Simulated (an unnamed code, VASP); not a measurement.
# Si24H10O (Si(100), buckled dimers) in two plane-wave programs

Wanted: the spread between two codes on one cell, functional and k mesh. The structure shown is the end of the VASP relaxation below.

Calculated with the unnamed code; plane waves, with VASP 6.6.1 beside it; single point at PBE with D3(BJ) and single point at LDA.

### Step 1. The structure

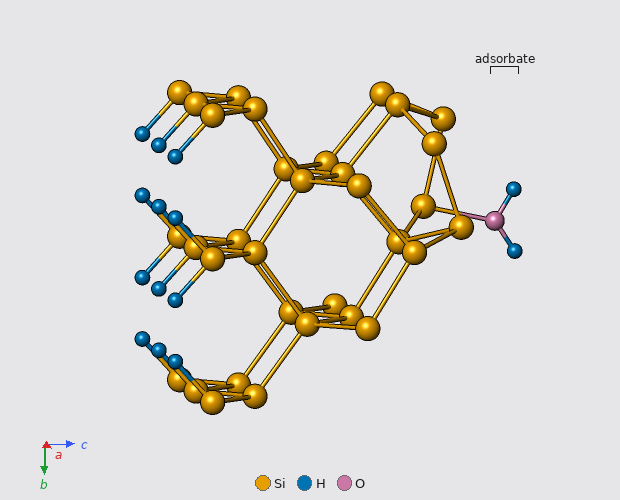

Start, viewed from the side, with the c axis across the page; silicon orange, hydrogen blue, oxygen pink. Some periodic images of atoms are drawn too.

The cell holds 35 atoms: 24 Si, 10 H and 1 O. Cell: a = 7.707 Å, b = 7.707 Å, c = 25.112 Å, α = 90.0°, β = 90.0°, γ = 90.0°. It derives from Si. As first built, before any earlier steps moved the atoms: six layers of Si with buckled dimers on top and H below. Vacuum lies along c.

### Step 2. VASP: relaxation, PBE with D3(BJ)

This run makes the geometry at which the two programs are then compared.

Lines of VASP's logs that name or quote its potential files are left out.

The input, INCAR:

```
SYSTEM = Si24H10O
PREC = Normal
ENCUT = 400
EDIFF = 1E-05
NELM = 120
ISMEAR = 0
SIGMA = 0.05
LREAL = Auto
ALGO = Fast
GGA = PE
IVDW = 12
LORBIT = 11
LWAVE = .FALSE.
LCHARG = .FALSE.
KPAR = 4
NCORE = 2
IBRION = 2
NSW = 70
ISIF = 2
EDIFFG = -0.05
POTIM = 0.25
MAXMIX = 40
IDIPOL = 3
LDIPOL = .TRUE.
DIPOL = 0.5 0.5 0.453
ISYM = 0
```

The input, POSCAR:

```
Si24H10O
1.0
    7.7074639149      0.0000000000      0.0000000000
    0.0000000000      7.7074639149      0.0000000000
    0.0000000000      0.0000000000     25.1115790000
Si H O
24 10 1
Selective dynamics
Direct
    0.0000000000      0.0000000000      0.3385995800  F F F
    0.5000000000      0.0000000000      0.3385995800  F F F
    0.0000000000      0.5000000000      0.3385995800  F F F
    0.5000000000      0.5000000000      0.3385995800  F F F
    0.2500000000      0.0000000000      0.3928574100  F F F
    0.7500000000      0.0000000000      0.3928574100  F F F
    0.2500000000      0.5000000000      0.3928574100  F F F
    0.7500000000      0.5000000000      0.3928574100  F F F
    0.2500000355      0.2489918865      0.4440446211  T T T
    0.7500000857      0.2502582506      0.4438217841  T T T
    0.2499999658      0.7481492932      0.4493623906  T T T
    0.7500000421      0.7506154233      0.4490069569  T T T
    0.9994578940      0.2507205287      0.4958402510  T T T
    0.5005422715      0.2507204322      0.4958401968  T T T
    0.9991026400      0.7479319682      0.5050674223  T T T
    0.5008973803      0.7479320232      0.5050673973  T T T
    0.0136386445      0.0103480084      0.5552786972  T T T
    0.4863612486      0.0103479948      0.5552786901  T T T
    0.9860630276      0.4854964752      0.5556036700  T T T
    0.5139370566      0.4854964428      0.5556035578  T T T
    0.2499999264      0.0799869074      0.6125599776  T T T
    0.7499999335      0.1263739924      0.5852254084  T T T
    0.2500001326      0.3835768571      0.5910635292  T T T
    0.7499999298      0.4179350450      0.6142289713  T T T
    0.0000000000      0.1430561400      0.2986670000  F F F
    0.0000000000      0.8569438600      0.2986670000  F F F
    0.5000000000      0.1430561400      0.2986670000  F F F
    0.5000000000      0.8569438600      0.2986670000  F F F
    0.0000000000      0.6430561400      0.2986670000  F F F
    0.0000000000      0.3569438600      0.2986670000  F F F
    0.5000000000      0.6430561400      0.2986670000  F F F
    0.5000000000      0.3569438600      0.2986670000  F F F
    0.2500009377      0.5419965139      0.6891834194  T T T
    0.2500004947      0.3269477153      0.6881167603  T T T
    0.2500024406      0.4367859086      0.6678508919  T T T
```

The input, KPOINTS:

```
Automatic mesh
0
Gamma
3 3 1
0 0 0
```

Potentials, in the order of the species: Si, H and O (PBE family, release 64).

Started as:

```console
> mpirun -np 8 vasp_std
```

Numbers of over 12 decimals in the logs are rounded to 6 here.

What it wrote:

```text
[banner, memory and clock lines left out]
running    8 mpi-ranks, on    1 nodes
[...]
LDA part: xc-table for (Slater+PW92), standard interpolation
 POSCAR, INCAR and KPOINTS ok, starting setup
[...]
entering main loop
       N       E                     dE             d eps       ncg     rms          rms(c)
DAV:   1     0.557748381856E+03    0.55775E+03   -0.32007E+04   740   0.901E+02
DAV:   2    -0.955658739503E+02   -0.65331E+03   -0.63003E+03  1024   0.193E+02
DAV:   3    -0.169712870298E+03   -0.74147E+02   -0.73477E+02   952   0.683E+01
DAV:   4    -0.172272160196E+03   -0.25593E+01   -0.25469E+01   976   0.143E+01
[...]
RMM:  21    -0.165267293032E+03   -0.16817E-04   -0.33502E-06   378   0.354E-03    0.103E-03
RMM:  22    -0.165267340659E+03   -0.47627E-04   -0.51056E-06   339   0.349E-03    0.586E-04
RMM:  23    -0.165267343687E+03   -0.30281E-05   -0.51204E-07   216   0.235E-03
   1 F= -.17158887E+03 E0= -.17158887E+03  d E =-.171589E+03
[... from here on, the cycles between the ionic steps are left out ...]
   2 F= -.17158855E+03 E0= -.17158855E+03  d E =0.315864E-03
   3 F= -.17158938E+03 E0= -.17158938E+03  d E =-.507900E-03
   4 F= -.17158963E+03 E0= -.17158963E+03  d E =-.249805E-03
 trial-energy change:   -0.000250  1 .order   -0.000257   -0.000299   -0.000215
 step:   3.1623(harm=  3.1623)  dis= 0.00466  next Energy=  -171.589907 (dE=-0.531E-03)
 reached required accuracy - stopping structural energy minimisation
```

From OUTCAR (step 2):

```text
 Edisp (eV)   -6.32145

 Edisp (eV)   -6.32127

  Total      -4.84017     4.66626    -5.52408     0.00000     0.77906    -0.00004
  in kB      -5.19845     5.01167    -5.93299     0.00000     0.83673    -0.00005
  external pressure =       -2.04 kB  Pullay stress =        0.00 kB

 POSITION                                       TOTAL-FORCE (eV/Angst)
 -----------------------------------------------------------------------------------
      0.00000      0.00000      8.50277        -0.013520     -0.162693     -0.318452
      3.85373      0.00000      8.50277         0.013527     -0.162692     -0.318444
      0.00000      3.85373      8.50277        -0.008495      0.147221     -0.319567
      3.85373      3.85373      8.50277         0.008501      0.147219     -0.319554
      1.92687      0.00000      9.86527         0.000001     -0.451205     -0.311033
      5.78060      0.00000      9.86527         0.000000     -0.315965     -0.373927
      1.92687      3.85373      9.86527         0.000011      0.263368     -0.340667
      5.78060      3.85373      9.86527        -0.000006      0.379823     -0.365783
      1.92687      1.91918     11.15056         0.000007      0.001670     -0.002469
      5.78060      1.92903     11.14561         0.000001      0.002988      0.011807
      1.92687      5.76700     11.28436         0.000010      0.012620      0.005693
      5.78060      5.78560     11.27577        -0.000011      0.005113      0.012851
      7.70365      1.93222     12.45167         0.008693     -0.004215      0.003002
      3.85755      1.93222     12.45167        -0.008699     -0.004220      0.003007
[...]
-----------------------------------------------------------------------------------
    total drift:                               -0.000065     -0.009274     -0.047116

  FREE ENERGIE OF THE ION-ELECTRON SYSTEM (eV)
  ---------------------------------------------------
  free  energy   TOTEN  =      -171.5896264054 eV

  energy  without entropy=     -171.5896264054  energy(sigma->0) =     -171.58962641

 reached required accuracy - stopping structural energy minimisation

[... 3 further parts left out ...]
[key lines of the parts left out:]
E-fermi :  -0.9133
```

### Step 3. The unnamed code: single point, PBE with D3(BJ)

The unnamed code runs on its default PAW (the set named soft_2) files.

The same cell, functional, mesh and smearing now go to the unnamed code, which takes its cutoff from its data sets.

The input, input.yaml:

```yaml
crystal:
  lattice:
    - [7.70746391, 0.0, 0.0]
    - [0.0, 7.70746391, 0.0]
    - [0.0, 0.0, 25.111579]
  atoms:
    - { symbol: Si, position: [0.0, 0.0, 0.33859958] }
    - { symbol: Si, position: [0.5, 0.0, 0.33859958] }
    - { symbol: Si, position: [0.0, 0.5, 0.33859958] }
    - { symbol: Si, position: [0.5, 0.5, 0.33859958] }
    - { symbol: Si, position: [0.25, 0.0, 0.39285741] }
    - { symbol: Si, position: [0.75, 0.0, 0.39285741] }
    - { symbol: Si, position: [0.25, 0.5, 0.39285741] }
    - { symbol: Si, position: [0.75, 0.5, 0.39285741] }
    - { symbol: Si, position: [0.25000003, 0.24900305, 0.44404043] }
    - { symbol: Si, position: [0.75000009, 0.25028095, 0.44384336] }
    - { symbol: Si, position: [0.24999998, 0.74823617, 0.44936883] }
    - { symbol: Si, position: [0.75000004, 0.75064932, 0.44902685] }
    - { symbol: Si, position: [0.99950498, 0.25069453, 0.49585376] }
    - { symbol: Si, position: [0.50049518, 0.25069445, 0.49585371] }
    - { symbol: Si, position: [0.99912788, 0.74798578, 0.50509903] }
    - { symbol: Si, position: [0.50087213, 0.74798583, 0.50509901] }
    - { symbol: Si, position: [0.01360457, 0.01043159, 0.55528519] }
    - { symbol: Si, position: [0.48639531, 0.01043159, 0.55528519] }
    - { symbol: Si, position: [0.98612316, 0.48542958, 0.55560902] }
    - { symbol: Si, position: [0.51387691, 0.48542952, 0.55560891] }
    - { symbol: Si, position: [0.24999993, 0.08002451, 0.61256039] }
    - { symbol: Si, position: [0.74999993, 0.12643236, 0.5852104] }
    - { symbol: Si, position: [0.25000014, 0.3836399, 0.59112031] }
    - { symbol: Si, position: [0.74999993, 0.41792427, 0.61418876] }
    - { symbol: H, position: [0.0, 0.14305614, 0.298667] }
    - { symbol: H, position: [0.0, 0.85694386, 0.298667] }
    - { symbol: H, position: [0.5, 0.14305614, 0.298667] }
    - { symbol: H, position: [0.5, 0.85694386, 0.298667] }
    - { symbol: H, position: [0.0, 0.64305614, 0.298667] }
    - { symbol: H, position: [0.0, 0.35694386, 0.298667] }
    - { symbol: H, position: [0.5, 0.64305614, 0.298667] }
    - { symbol: H, position: [0.5, 0.35694386, 0.298667] }
    - { symbol: H, position: [0.25000086, 0.5424427, 0.68919102] }
    - { symbol: H, position: [0.25000048, 0.32701854, 0.68815268] }
    - { symbol: O, position: [0.25000253, 0.43660525, 0.66780652] }
hamiltonian:
  xc: pbe
  pseudopotentials: { kind: paw }
  dispersion: d3bj
kpoints:
  mp_grid: { grid: [3, 3, 1] }
scf:
  occupations: { method: gaussian, width: 0.05 }
  n_extra_bands: 12
efield:
  axis: 3
  dipole_correction: true
  ramp_width: 0.04
output:
  forces: true
  eigenvalues: true
```

Started as:

```console
> dft run input.yaml --threads 8 --pin off --max-ram 18432MiB --backend cpu --events-out ev --progress --plain --runs-dir out
```

What it wrote:

```text
Warning: the atoms were moved onto the symmetric positions of the space group found under crystal.symmetry.tolerance 1.0e-5 (fractional; no operation is sought that the atoms, as they stand in a round, miss by more than twice it, and no atom is moved by as much as it), and the run uses the moved positions. Before a round's move an operation carried an atom to 3.72e-5 Å from where it should land, the largest such dist [...]
scf.n_extra_bands = 12 over 56 filled bands (N_el = 112.0): the run solves 68 bands
Engine: dft, aarch64-unknown-linux-gnu
Pseudopotentials: kind: paw
Pseudopotential: Si, paw, valence charge 4, recommended cutoff 420 eV (normal), Si.paw
Pseudopotential: H, paw, valence charge 1, recommended cutoff 420 eV (normal), H.paw
Pseudopotential: O, paw, valence charge 6, recommended cutoff 420 eV (normal), O.paw
Functional definition: PBE
  parameter kappa = 0.804
  parameter beta = 0.066725
  exchange = pbe_x(kappa = kappa, mu = beta*pi^2/3)
  correlation = pbe_c(beta = beta)
Crystal: 35 atoms, lattice volume = 1491.753 Å³
Basis set: ecut = 420 eV, 29095 PW (Γ), exchange–correlation on 108×108×360 points (8 copies of the dense FFT grid, shifted against one another)
Bands: 68, of which v1, the nominal top of the filled ones, is band 56 counted from 1 (55 counted from 0)
Symmetry: 2 space group operations
Space group: Pm (ITA 6), of the structure as read, at distance tolerance 1.1e-4 Å
k-points: 4 of 9 (time reversal used)
Non-local potential: Si, projectors of the file, l = 0: 2, l = 1: 2, l = 2: 2
Non-local potential: H, projectors of the file, l = 0: 2, l = 1: 1
Non-local potential: O, projectors of the file, l = 0: 2, l = 1: 2, l = 2: 1
PAW form: soft (Blöchl's): semilocal exchange-correlation on the pseudo side does not see the compensation charge
PAW one-centre angular grid: Si, 110 points (default); XC on 64 Gauss nodes
PAW one-centre angular grid: H, 110 points (default); XC on 64 Gauss nodes
PAW one-centre angular grid: O, 110 points (default); XC on 64 Gauss nodes
Initial density: superposition of atomic densities (neutral atoms: chi_scale 0, normalization atom), corrected by the library's trained network
Initial wavefunctions: pseudopotential atomic-orbital guess
Functional: x = pbe(κ = 0.804, μ = 0.219515), c = pbe(β = 0.066725)
SCF iter   1: F=—  HF=-15985.765373 eV  |F-HF|=—  |Δ(HF+E_count)|=         —  Δρ=2.32e-3  dr2=2.86e-1  ethr=1.77e-3  p=0.207 e·Å  D=2.51e-2 V/Å  ΔV_dip=-0.63 eV  dr2_dipole=4.69e-2  V_vac-E_F(+/−)=4.00/4.63 eV  ⟨swp⟩=10.2  Hψ=1615  notcnv=0  defer=2
efield: sawtooth ramp at fractional position 0.9739 (placed from the atoms, in the widest stretch of the axis that holds none; the zero of the levels goes with the place), width 0.0400; the density the first Hamiltonian is built on has a dipole p = 0.207 e·Å; the dipole correction subtracts the counter field D = 2.51e-2 V/Å, which shifts the + side's vacuum level by -0.63 eV against the − side's; the planar-averaged density in the ramp window peaks in size at 1.6e-5 e/Å³
preconditioner: auto → Resta (q_TF=auto, 1.772 Å⁻¹)  ε∞=3.0  [insulator: Δε(μ)=0.612 eV  Ē_g=7.103 eV  σ=0.050 eV  W_gap=1.00  n_scr=130 (ndim 8)  ℏωp=10.1 eV  f_vac=0.554  D(μ)=0.00/eV (n_scr^D=0)  ε∞_Penn≈3.0  vacuum switching on, ρ_ref=3.7e-3 e/Å³]
SCF iter   2: F=—  HF=-15985.726566 eV  |F-HF|=—  |Δ(HF+E_count)|=   3.88e-2  Δρ=1.14e-3  dr2=7.78e-2  ethr=2.55e-4  p=0.393 e·Å  D=4.76e-2 V/Å  ΔV_dip=-1.20 eV  dr2_dipole=5.18e-3  V_vac-E_F(+/−)=3.78/4.98 eV  ⟨swp⟩=4.8  Hψ=639  notcnv=0  defer=29
SCF iter   3: F=—  HF=-15985.721888 eV  |F-HF|=—  |Δ(HF+E_count)|=   4.68e-3  Δρ=6.09e-4  dr2=2.06e-2  ethr=6.94e-5  p=0.367 e·Å  D=4.45e-2 V/Å  ΔV_dip=-1.12 eV  dr2_dipole=9.35e-3  V_vac-E_F(+/−)=3.69/4.81 eV  ⟨swp⟩=3.0  Hψ=365  notcnv=0  defer=29
SCF iter   4: F=—  HF=-15985.722782 eV  |F-HF|=—  |Δ(HF+E_count)|=   8.94e-4  Δρ=3.67e-4  dr2=1.55e-2  ethr=1.84e-5  p=0.450 e·Å  D=5.46e-2 V/Å  ΔV_dip=-1.37 eV  dr2_dipole=2.67e-3  V_vac-E_F(+/−)=3.54/4.91 eV  ⟨swp⟩=2.2  Hψ=351  notcnv=0  defer=29
SCF iter   5: F=—  HF=-15985.721645 eV  |F-HF|=—  |Δ(HF+E_count)|=   1.14e-3  Δρ=1.41e-4  dr2=5.40e-4  ethr=1.38e-5  p=0.447 e·Å  D=5.42e-2 V/Å  ΔV_dip=-1.36 eV  dr2_dipole=1.13e-5  V_vac-E_F(+/−)=3.53/4.89 eV  ⟨swp⟩=2.2  Hψ=339  notcnv=0  defer=28
SCF iter   6: F=—  HF=-15985.721922 eV  |F-HF|=—  |Δ(HF+E_count)|=   2.77e-4  Δρ=4.38e-5  dr2=5.95e-5  ethr=4.82e-7  p=0.449 e·Å  D=5.45e-2 V/Å  ΔV_dip=-1.37 eV  dr2_dipole=1.74e-6  V_vac-E_F(+/−)=3.52/4.89 eV  ⟨swp⟩=2.0  Hψ=464  notcnv=0  defer=28
SCF iter   7: F=—  HF=-15985.722182 eV  |F-HF|=—  |Δ(HF+E_count)|=   2.60e-4  Δρ=1.47e-5  dr2=6.18e-6  ethr=5.31e-8  p=0.450 e·Å  D=5.46e-2 V/Å  ΔV_dip=-1.37 eV  dr2_dipole=3.16e-8  V_vac-E_F(+/−)=3.52/4.89 eV  ⟨swp⟩=2.0  Hψ=468  notcnv=0  defer=28
SCF iter   8: F=—  HF=-15985.722184 eV  |F-HF|=—  |Δ(HF+E_count)|=   1.71e-6  Δρ=5.11e-6  dr2=6.82e-7  ethr=5.52e-9  p=0.450 e·Å  D=5.46e-2 V/Å  ΔV_dip=-1.37 eV  dr2_dipole=3.42e-9  V_vac-E_F(+/−)=3.52/4.89 eV  ⟨swp⟩=2.0  Hψ=468  notcnv=0  defer=28
SCF iter   9: F=-15985.722185 eV  HF=-15985.722184 eV  |F-HF|=5.00e-8  |Δ(HF+E_count)|=   2.99e-7  Δρ=1.73e-6  dr2=6.97e-8  ethr=8.93e-11  p=0.450 e·Å  D=5.46e-2 V/Å  ΔV_dip=-1.37 eV  dr2_dipole=7.83e-12  V_vac-E_F(+/−)=3.52/4.89 eV  ⟨swp⟩=18.5  Hψ=1817  notcnv=0
SCF 1 converged in 9 iterations: F = -15985.722185 eV  dr2 = 6.97e-8
  greatest PAW one-centre occupation: 0.861 electrons in one spin orbital (limit 2), on the O atom at site 34 (counted from 0), in its partial waves of l = 0
SCF converged after 9 iterations
Free energy (F): -15985.722185 eV
Harris-Foulkes:  -15985.722184 eV  (|F-HF|=5.00e-8)
Internal energy: -15985.722185 eV  (E = F + TS)
E sigma→0 (E₀):  -15985.722185 eV
Fermi energy:    -0.684117 eV
Dipole field:    D = 0.054565 V/Å  (p = 0.449831 e·Å, saw-weighted, corrected)
Work function:   Φ+ = 3.5154 eV   Φ− = 4.8856 eV
Levels:          The Fermi level and band energies are counted from a zero that moves with the ramp; work functions are not
--- Per-component energies (eV) ---
  E_band       = -679.554430
  E_kinetic    = 1272.297697
  E_local      = -32108.165483  (includes V_loc(G=0)·N_el)
  E_nonlocal   = 687.991718
  E_hartree    = 15444.559569
  E_xc         = -1481.263049
  E_vxc        = -1322.068573  (∫ρ·V_xc dr)
  E_paw        = -12470.083996  (= ΣΔE_a)
  E_vpaw       = -101.759467  (= ΣTr[D̂ρ^β])
  E_aug_tail   = -0.009482  (compensation charges beyond the density's cutoff)
  E_efield     = 0.012273  (sawtooth field / dipole correction)
  E_vefield    = 3.026689  (∫n·V_field dr)
  E_ewald      = 12675.260477
  E_disp       = -6.321908  (pairwise vdW)
  E_smearing   = -0.000000  (= −TS)
  E_closure    = 0.000000  (closes the sum)
  Σ components = -15985.722185   (vs F -15985.722185, Δ=0.00e0)
--- Forces (eV/Å), atoms counted from 1 ---
  atom   1  Si    -0.01318300    -0.16216078    -0.30968950
  atom   2  Si     0.01318300    -0.16216078    -0.30968950
  atom   3  Si    -0.00843599     0.14661784    -0.31075320
  atom   4  Si     0.00843599     0.14661784    -0.31075320
  atom   5  Si     0.00000000    -0.45367269    -0.31237189
  atom   6  Si     0.00000000    -0.31841694    -0.37535343
  atom   7  Si     0.00000000     0.26460921    -0.34237070
  atom   8  Si     0.00000000     0.38158072    -0.36753061
  atom   9  Si     0.00000000    -0.00380014    -0.00016816
  atom  10  Si     0.00000000     0.00867991     0.01304226
  atom  11  Si     0.00000000     0.02010240     0.00824605
  atom  12  Si     0.00000000     0.00423900     0.01689253
  atom  13  Si     0.00757721    -0.00370451     0.00071468
  atom  14  Si    -0.00757721    -0.00370451     0.00071468
  atom  15  Si     0.00761669     0.01460294     0.02119786
  atom  16  Si    -0.00761669     0.01460294     0.02119786
  atom  17  Si     0.00176872     0.00951758     0.00957483
  atom  18  Si    -0.00176872     0.00951758     0.00957483
  atom  19  Si     0.01120884    -0.00509458     0.00316119
  atom  20  Si    -0.01120884    -0.00509458     0.00316119
  atom  21  Si     0.00000000     0.01117254     0.00768490
  atom  22  Si     0.00000000     0.00841098    -0.01486527
  atom  23  Si     0.00000000    -0.01231499     0.01275622
  atom  24  Si     0.00000000    -0.00069146    -0.02500660
[...]
atom  28  H      0.00247969    -0.09150883     0.30016460
  atom  29  H      0.01146109     0.09308094     0.29970202
  atom  30  H     -0.00297628    -0.11057830     0.33016950
  atom  31  H     -0.01146109     0.09308094     0.29970202
  atom  32  H      0.00297628    -0.11057830     0.33016950
  atom  33  H      0.00000000    -0.10793450    -0.09316286
  atom  34  H      0.00000000     0.14569165    -0.02285127
  atom  35  O      0.00000000     0.04385225     0.14000895
  max |Σ_I F_I| component: 9.19e-5 eV/Å
--- Band table (eV) ---
  k-point 0: bands = [... 52 lower, -1.4127, -1.4007, -1.2275, -1.1376, -0.4145, 0.2703, 0.3556, 0.4848, ... 8 higher]
  k-point 1: bands = [... 52 lower, -1.3734, -1.2160, -1.1482, -1.0418, -0.3317, 0.5093, 0.7880, 0.9031, ... 8 higher]
  k-point 2: bands = [... 52 lower, -1.5062, -1.4410, -1.3356, -1.0654, 0.0097, 0.7038, 0.8147, 0.9643, ... 8 higher]
  k-point 3: bands = [... 52 lower, -1.8820, -1.8332, -1.2058, -0.9600, 0.1804, 0.8344, 1.0553, 1.2976, ... 8 higher]
```

Wall time 18 s (8 threads of Arm Neoverse N1, shared host); peak memory 2.3 GiB.

The column dr2 measures how far the density is from self-consistency, as an energy; F and HF (Harris–Foulkes) agree once it is small.

### Step 4. Differences

Known differences besides the PAW data sets themselves: the cutoff is 420 eV in the unnamed code and 400 eV in VASP (PREC = Normal, projectors in real space); VASP leaves aspherical gradient terms in its spheres out (LASPH is not set), the unnamed code keeps them. Total energies have different zeros and are not compared.

Compared:

```csv
quantity,unnamed code,VASP,difference
gap on the k mesh (eV),0.545,0.550,-0.005
```

Forces on 10 of the 35 atoms, picked by the larger force of the two programs (eV/Å; atoms numbered as in POSCAR):

```csv
atom,"unnamed code x, y, z","VASP x, y, z"
Si1,"-0.013, -0.162, -0.310","-0.014, -0.163, -0.318"
Si2,"0.013, -0.162, -0.310","0.014, -0.163, -0.318"
Si5,"0.000, -0.454, -0.312","0.000, -0.451, -0.311"
Si6,"0.000, -0.318, -0.375","0.000, -0.316, -0.374"
Si7,"0.000, 0.265, -0.342","0.000, 0.263, -0.341"
Si8,"0.000, 0.382, -0.368","0.000, 0.380, -0.366"
H25,"0.007, 0.113, 0.333","0.007, 0.113, 0.339"
H27,"-0.007, 0.113, 0.333","-0.007, 0.113, 0.339"
H30,"-0.003, -0.111, 0.330","-0.003, -0.109, 0.336"
H32,"0.003, -0.111, 0.330","0.003, -0.109, 0.336"
```

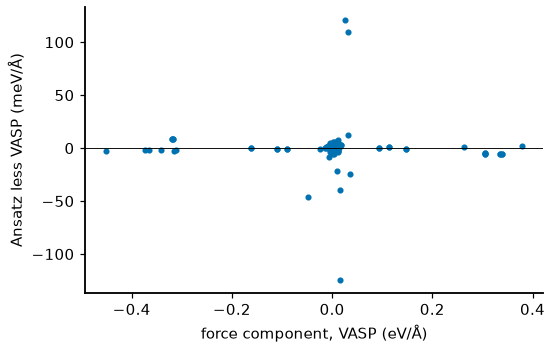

Difference of the force components against their size.

The forces differ by 21 meV/Å r.m.s., which is 14.0 % of the r.m.s. force of 0.15 eV/Å (both taken over all components, held atoms included).

### Step 5. What moves the difference

The difference is large enough to ask for its cause, so further runs change the set-up of one program at a time, as the table lists.

```csv
run,r.m.s. force difference (meV/Å)
as above,21
The unnamed code's larger PAW set (cutoff 1000 eV),25
```

The further unnamed-code run took 88 s on 8 threads of Arm Neoverse N1, shared host.

(Continued in part 2 of 2.)

[Lines on the potential files, build, host, timing and source positions are cut from VASP's logs without a mark.]

[Logs are printed without paths, hosts, clocks, repeated set-up lines and the standing remarks that a program may print on its own settings, such as how far it seeks lower states.]

[Hosts, paths, dates, database ids (printed as entryN), source tags and the programs' standing remarks are cut or masked in the printed files.]
